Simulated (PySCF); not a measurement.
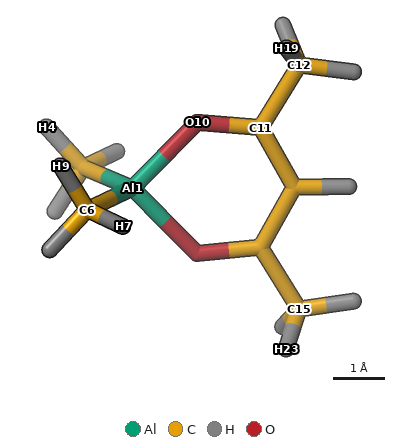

Fig. 1: The structure (stick view, seen at a tilt; atoms are numbered from 1 in the order of the input). Sticks mark near contacts.

Run report: C7H13AlO2, excited-state calculation

C7H13AlO2 (AlMe2(acac)), computed with TDDFT CAM-B3LYP/def2-SVPD, vertical, gas phase, core orbitals frozen in the response (PySCF 2.14.0).

The geometry comes from this level: PBE0-D3(BJ)/def2-SVP.

Output
```
coarse grid: 19464 points
cycle   1  E = -666.6590923932  dE =  1.332e+00  |g| = 1.021e+00  |ddm| = 1.139e+01
cycle   2  E = -666.4430942807  dE =  2.160e-01  |g| = 1.521e+00  |ddm| = 5.611e+00
cycle   3  E = -666.8715141893  dE = -4.284e-01  |g| = 1.643e-01  |ddm| = 3.853e+00
cycle   4  E = -666.8774311862  dE = -5.917e-03  |g| = 5.090e-02  |ddm| = 4.601e-01
cycle   5  E = -666.8780552802  dE = -6.241e-04  |g| = 8.081e-03  |ddm| = 1.363e-01
cycle   6  E = -666.8780720481  dE = -1.677e-05  |g| = 2.595e-03  |ddm| = 3.404e-02
cycle   7  E = -666.8780738737  dE = -1.826e-06  |g| = 4.591e-04  |ddm| = 7.906e-03
final grid: 182600 points
cycle   8  E = -667.0030560721  dE = -4.481e-05  |g| = 3.971e-03  |ddm| = 1.613e-01
cycle   9  E = -667.0030569321  dE = -8.599e-07  |g| = 3.640e-03  |ddm| = 2.309e-02
cycle  10  E = -667.0030600531  dE = -3.121e-06  |g| = 6.766e-04  |ddm| = 7.062e-03
cycle  11  E = -667.0030601279  dE = -7.485e-08  |g| = 2.270e-04  |ddm| = 2.222e-03
cycle  12  E = -667.0030601389  dE = -1.094e-08  |g| = 4.499e-05  |ddm| = 7.547e-04
cycle  13  E = -667.0030601394  dE = -5.248e-10  |g| = 1.006e-05  |ddm| = 1.716e-04
```

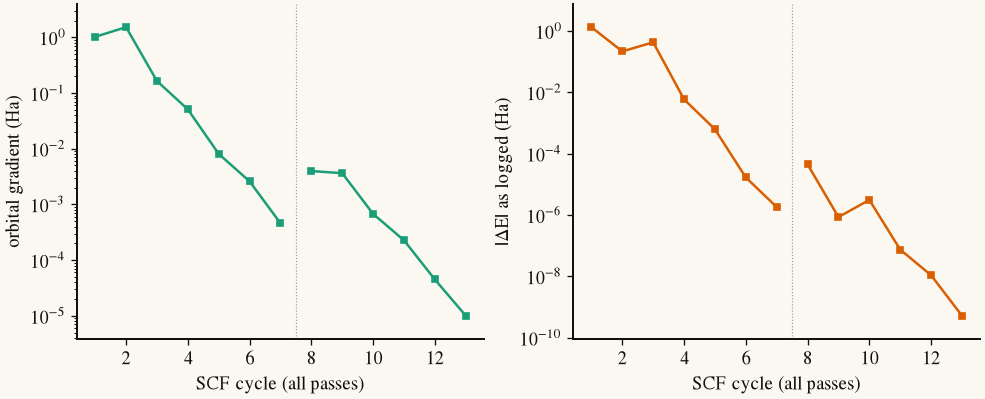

Fig. 2: Convergence of the self-consistent field: orbital gradient and size of the energy change against the SCF cycle. The dotted line marks the change from a coarse to the final integration grid. The first 7 cycles use a coarse grid, the final grid takes over at cycle 8, and the field converges after 13 cycles in all.

```
converged SCF energy = -667.0030601394

Static polarisability (au): isotropic 117.006, principal 96.727 122.690 131.600

Singlet excitations
state   eV       nm        f      main configurations
  1   4.4281    280.0   0.11227   H->L 0.94
  2   4.8629    255.0   0.00093   H-3->L 0.97
  3   5.4443    227.7   0.18922   H-1->L 0.94
  4   5.8981    210.2   0.00001   H-2->L 0.59, H-4->L 0.35
  5   6.2720    197.7   0.01580   H->L+1 0.87
  6   6.7085    184.8   0.00002   H-4->L 0.55, H-2->L 0.39
  7   6.7837    182.8   0.08882   H-1->L+1 0.46, H->L+2 0.46
  8   7.3810    168.0   0.16783   H->L+4 0.76, H-2->L+1 0.12
  9   7.3963    167.6   0.00147   H->L+3 0.53, H->L+7 0.32
 10   7.6037    163.1   0.00574   H-1->L+1 0.42, H->L+2 0.39
 11   7.6679    161.7   0.00969   H->L+5 0.47, H-1->L+2 0.26, H-1->L+5 0.10
 12   7.7320    160.4   0.00002   H->L+7 0.37, H->L+3 0.25, H-1->L+3 0.20
 13   7.9069    156.8   0.00208   H->L+8 0.27, H-1->L+4 0.26, H-2->L+1 0.19
 14   7.9585    155.8   0.03798   H-3->L+1 0.88
 15   8.0556    153.9   0.13210   H-9->L 0.47, H-5->L 0.31, H-2->L+1 0.10

Triplet excitations (Tamm-Dancoff, eV): 3.1039 4.5521 5.0099 5.6701
```

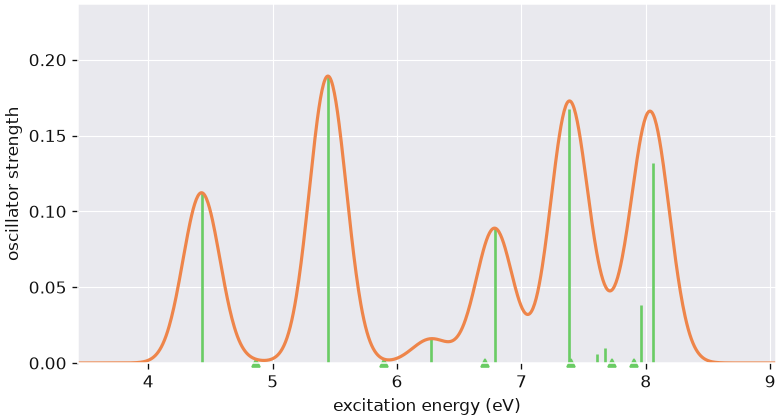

Fig. 3: Computed excitations as sticks (degenerate states added up, dark ones marked on the axis), with a Gaussian envelope of 0.35 eV full width at half maximum, scaled to the tallest. Of the 15 states the lowest lies at 4.43 eV (f = 0.112); the strongest line is at 5.44 eV, or 228 nm (f = 0.189).

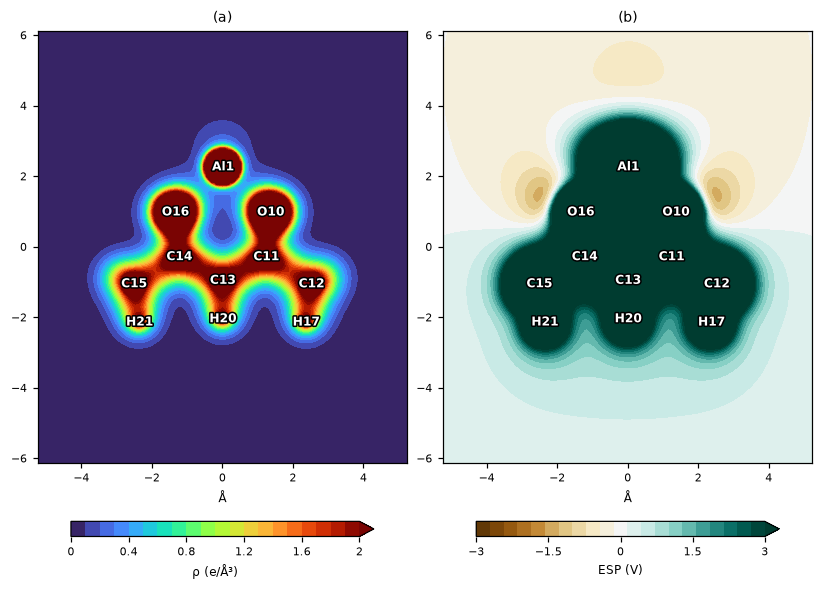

Fig. 4: (a) total electron density; (b) electrostatic potential on the plane of atoms C11, C13 and C14. The section cuts through Al, O, C and H sites. C–C (1.40 Å): ρ at the midpoint is about 2.1 e/Å³. C–H (1.09 Å): ρ is about 1.9 e/Å³ halfway.

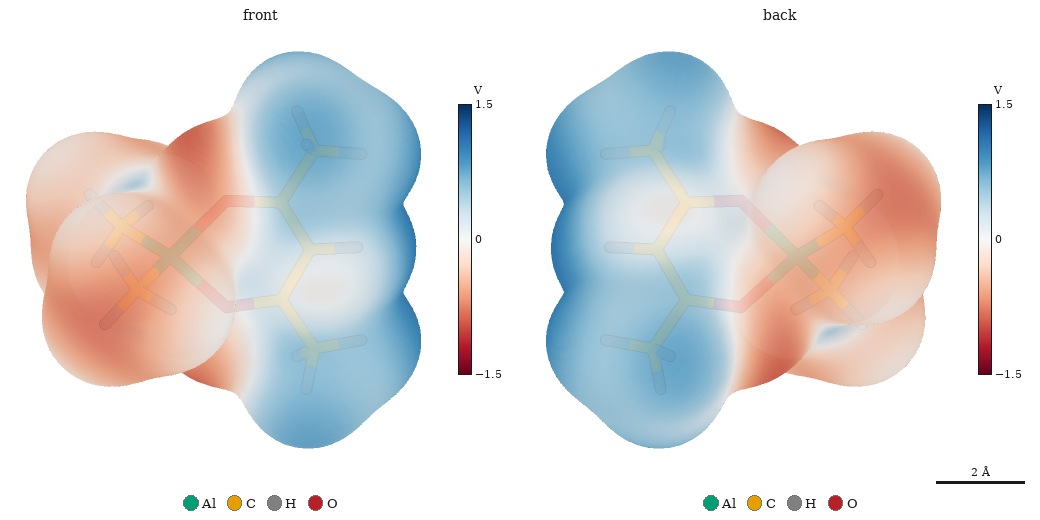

Fig. 5: The molecular electrostatic potential painted on the density surface at 0.001 e/bohr³, seen at a tilt and from behind; the colour scale runs from red (negative) to blue (positive).

The run was set up as follows.

Input file
```
{"job": {"kind": "uv", "xc": "CAM-B3LYP", "basis": "def2-SVPD", "ip": false, "nstates": 15}, "charge": 0, "multiplicity": 1}
Al     1.206101    -0.019740     0.853958
C      0.962315    -0.060585     2.796787
H     -0.096168     0.043923     3.089107
H      1.520438     0.748498     3.298258
H      1.326002    -1.009160     3.228183
C      2.973500    -0.011128     0.010838
H      2.917551    -0.120680    -1.085326
H      3.613313    -0.827463     0.387361
H      3.512190     0.930431     0.214969
O      0.168816     1.347187     0.120918
C     -0.870703     1.247864    -0.607834
C     -1.488098     2.542143    -1.032630
C     -1.430379     0.025127    -1.008581
C     -0.888156    -1.217454    -0.643382
C     -1.527190    -2.489461    -1.103061
O      0.150549    -1.352840     0.079092
H     -2.380227     2.404440    -1.654971
H     -1.748857     3.124299    -0.135464
H     -0.738739     3.129930    -1.584860
H     -2.323276     0.040063    -1.631890
H     -2.415371    -2.320479    -1.723323
H     -1.799640    -3.089558    -0.221283
H     -0.786713    -3.075706    -1.668624
```

The first line tells a small driver script what to run in PySCF; the rest is the geometry in Å.

Run as:
```bash
OMP_NUM_THREADS=2 python <driver script> task.json out
```

Key numbers

| quantity | value |
| --- | --- |
| outcome | converged |
| total energy | −667.003060 hartree |
| HOMO | −8.05 eV |
| LUMO | −0.84 eV |
| dipole moment | 4.57 D |
| mean polarisability | 117.01 a.u. |
| lowest singlet excitation | 4.43 eV |
| hardware | 2 CPU threads, shared host |
| wall time | 76 s (CPU time 2.8 min) |
| peak memory | 2.2 GiB |

Hardware used: 2 threads of Intel Xeon 6975P-C. The machine was shared with other jobs.
